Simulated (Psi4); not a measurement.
**UDSD-PBEPBE/ANO0 (density fitting, density fitting for correlation) run of C2H3O+ (SMILES CC#[O+])**

What is the energy change on altering one bond length of C2H3O+ at UDSD-PBEPBE/ANO0 (density fitting, density fitting for correlation)? 

Program for the calculation: Psi4 1.11.

## 1. The structure to begin with

The species is C2H3O+ (6 atoms), typed as a singlet with charge +1. SMILES: `CC#[O+]`. The coordinates come from a PBE0-D4/def2-TZVP relaxation.

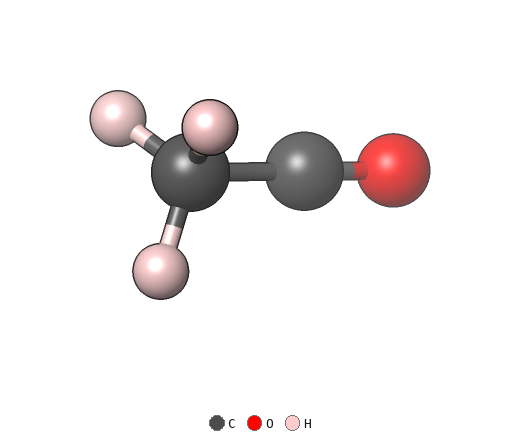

The structure, seen from a chosen angle (carbon dark grey, oxygen red, hydrogen pink).

## 2. The energy at UDSD-PBEPBE/ANO0 (density fitting, density fitting for correlation)

Contents of c2h3o.dat:

```
memory 1.6 GB

molecule mol {
  1 1
  C     -0.321600     0.308400    -0.192600
  C      0.617700    -0.592600     0.370000
  O      1.353900    -1.298000     0.810700
  H     -0.073700     0.447100    -1.253200
  H     -1.324100    -0.126000    -0.083500
  H     -0.252100     1.261200     0.348500
  symmetry c1
}

set {
  basis ANO0
  reference uks
  scf_type df
  freeze_core true
}

e_tot, wfn = energy("dsd-pbepbe", return_wfn=True)
```

On the command line:

```bash
$ psi4 -n 1 c2h3o.dat c2h3o.out
```

c2h3o.out (excerpt; [...] marks lines left out):

```text
[...]
  Running in c1 symmetry.
[...]
  Nuclear repulsion =   64.708135160100070
[...]
  Multiplicity = 1
[...]
  Nalpha       = 11
  Nbeta        = 11
[...]
   @DF-UKS iter   2:  -152.37549843395226   -7.95012e-03   7.33103e-03 ADIIS/DIIS
[...]
   @DF-UKS iter   8:  -152.43802682536239   -1.01540e-08   4.28765e-07 DIIS
[...]
   @S^2 Observed:               -1.243449788E-14
[...]
  @DF-UKS Final Energy:  -152.43802682536239
[...]
```

Run time: 5.7 s. Hardware: 1 thread of AMD EPYC 9R45 (Zen 5), shared host; peak memory 0.52 GiB.

## 3. The distorted shape at the same level

Contents of c2h3o.py:

```python
import psi4

psi4.set_memory('1600 MB')
psi4.set_num_threads(1)
psi4.core.set_output_file('psi4.out', False)

geom = psi4.geometry("""
1 1
C     -0.247988     0.237868    -0.148535
C      0.691312    -0.663132     0.414065
O      1.353900    -1.298000     0.810700
H     -0.000088     0.376568    -1.209135
H     -1.250488    -0.196532    -0.039435
H     -0.178488     1.190668     0.392565
symmetry c1
""")

psi4.set_options(dict(basis='ANO0', reference='uks', scf_type='df', freeze_core=True, guess_mix=True))

E, wfn = psi4.energy("DSD-PBEPBE", return_wfn=True)
print(f'total energy {E:.8f} hartree = {E * 27.211386:.5f} eV')
```

On the command line:

```bash
$ python c2h3o.py
```

psi4.out (excerpt; [...] marks lines left out):

```text
[...]
  Running in c1 symmetry.
[...]
  Nuclear repulsion =   67.856690976099017
[...]
  Multiplicity = 1
[...]
  Nalpha       = 11
  Nbeta        = 11
[...]
   @DF-UKS iter   1:  -152.34465375666352    4.44090e-02   6.50981e-03 ADIIS/DIIS
[...]
   @DF-UKS iter  13:  -152.40359140970969   -8.80778e-08   9.70517e-07 DIIS
[...]
   @S^2 Expected:                0.000000000E+00
[...]
```

Standard output:

```text
total energy -152.63711101 hartree = -4153.46735 eV
```

Run time: 6.9 s. Hardware: 1 thread of AMD EPYC 9R45 (Zen 5), shared host; peak memory 0.52 GiB.

## 4. Outcome

Level: UDSD-PBEPBE/ANO0 (density fitting, density fitting for correlation), 3 core orbitals frozen.

| quantity | value |
| --- | --- |
| first shape: total energy | -152.68661 Eh |
| first shape: HOMO energy (SCF part's orbitals) | -21.78 eV |
| first shape: LUMO energy (SCF part's orbitals) | -5.56 eV |
| first shape: HOMO–LUMO gap (SCF part's orbitals) | 16.23 eV |
| distorted shape: total energy | -152.63711 Eh |
| distorted shape: HOMO energy (SCF part's orbitals) | -21.77 eV |
| distorted shape: LUMO energy (SCF part's orbitals) | -4.26 eV |
| distorted shape: HOMO–LUMO gap (SCF part's orbitals) | 17.51 eV |
| energy change with the C2–O3 bond shortened from 1.111 to 1.000 Å | 1.347 eV |

With the C2–O3 bond shortened from 1.111 to 1.000 Å the energy rises by 1.35 eV (130 kJ/mol). The first shape isn't relaxed at this level, so the change isn't measured from a minimum.
